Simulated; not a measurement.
```sh
dft run in.yaml --threads 2 --pin off --events-out ev --progress --plain --max-ram 4352MiB
```

```yaml
crystal:
  periodic: [false, false, false]
  atoms:
    - {symbol: C, position_ang: [-1.492157, 0.112841, -0.481570]}
    - {symbol: Si, position_ang: [-0.140205, -0.269157, 0.376374]}
    - {symbol: S, position_ang: [1.804085, 0.354023, -0.157128]}
    - {symbol: H, position_ang: [-2.559693, 0.060215, -0.625164]}
    - {symbol: H, position_ang: [2.387971, -0.257921, 0.887488]}
basis:
  gaussian: {orbitals: def2-TZVPP}
correlation: {method: ccsd_t}
```

Describe the molecule in this file.

Formula CH2SSi. This geometry has Cs symmetry. All atoms lie on one plane. Coordination: 1 C bent; 1 Si bent; 1 S bent.

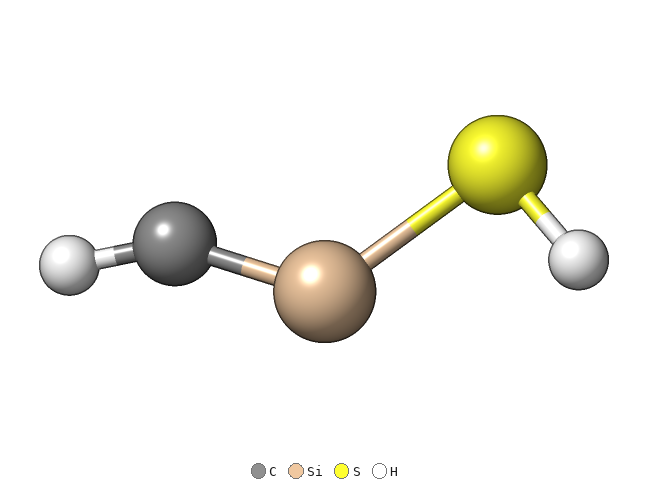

The CCSD(T)/def2-TZVPP run behind this (5 atoms in its input) needed 20 s (wall time) on 2 threads of Intel Xeon at 2.5 GHz. The host was shared with other jobs. The program was a development build.
